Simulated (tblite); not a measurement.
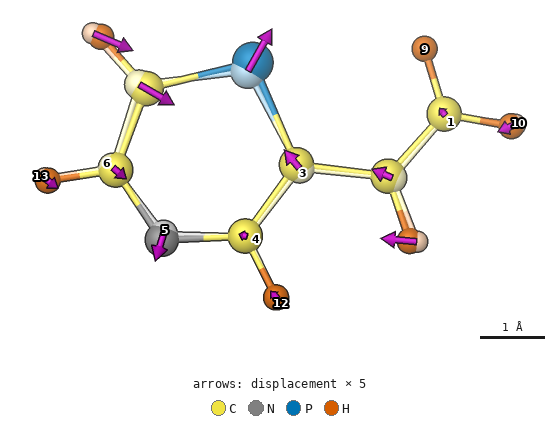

This is a relaxation of C₆H₆NP. The starting structure is drawn faded, the final one solid; purple arrows show the displacements, magnified 5 times. The two geometries are superimposed by the best rigid fit.

A ball-and-stick model, seen face on.

Computed with tblite 0.8.0, GFN2-xTB geometry optimisation, gas phase. 

What did the optimiser do to the structure, and how much energy did it gain?

The largest move after the best rigid fit is that of the P atom, 0.16 Å. By element the largest moves are P 0.16 Å, H 0.14 Å, C 0.13 Å, N 0.09 Å. Among the contacts that change: C–C 1.365 → 1.394 Å, C–C 1.300 → 1.328 Å, C–H 1.099 → 1.079 Å, C–C 1.468 → 1.455 Å. Bond angles that change, for instance: C–P–C 110.7° → 99.0°, C–C–P 114.5° → 124.4°, C–N–C 128.6° → 120.5°. The energy falls by 47.1 kJ/mol in 21 geometry steps. Cost: 0.11 s on 1 thread of Arm Neoverse V2, with other jobs on the host.
